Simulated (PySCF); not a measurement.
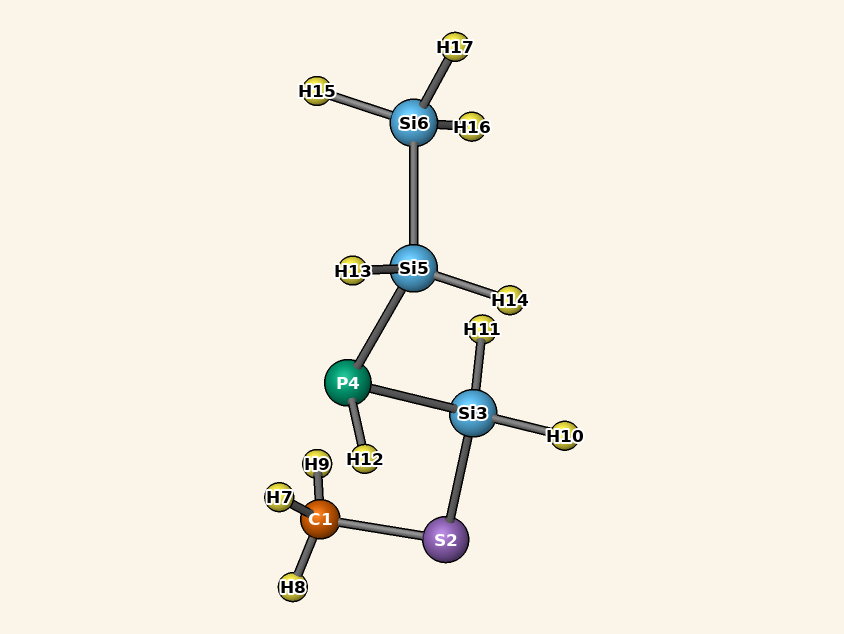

The questions are on isotropic NMR shieldings of the H atoms. Computed geometry: GFN2-xTB optimisation. No frequency run is at hand to confirm it as a minimum. Level of theory: GIAO PBE0/pcSseg-1 NMR shielding, non-relativistic, gas phase (PySCF 2.14.0).

**Which H atom is the most shielded (lowest chemical shift)?**

H12 (31.14 ppm).

**Which H atom is the least shielded (highest chemical shift)?**

H10 (26.65 ppm).

**How wide is the range of H shifts?**

4.49 ppm.

Give the isotropic NMR shieldings of the H atoms atom by atom.

```csv
atom,σ (ppm)
H7,29.15
H8,29.69
H9,29.73
H10,26.65
H11,26.67
H12,31.14
H13,27.43
H14,27.39
H15,28.24
H16,28.23
H17,28.21
```

The geometry is semi-empirical. Around P, Si such bond lengths and angles can be off by a tenth of an ångström or more and by several degrees, and values that hang on the shape move with them.

Timing: the PBE0/pcSseg-1 NMR shielding run behind this (17 atoms in its input) needed 57 s (wall time) on one thread of Arm Neoverse N1, with a peak memory of 0.8 GiB. The host was shared with other jobs, which can slow a run.
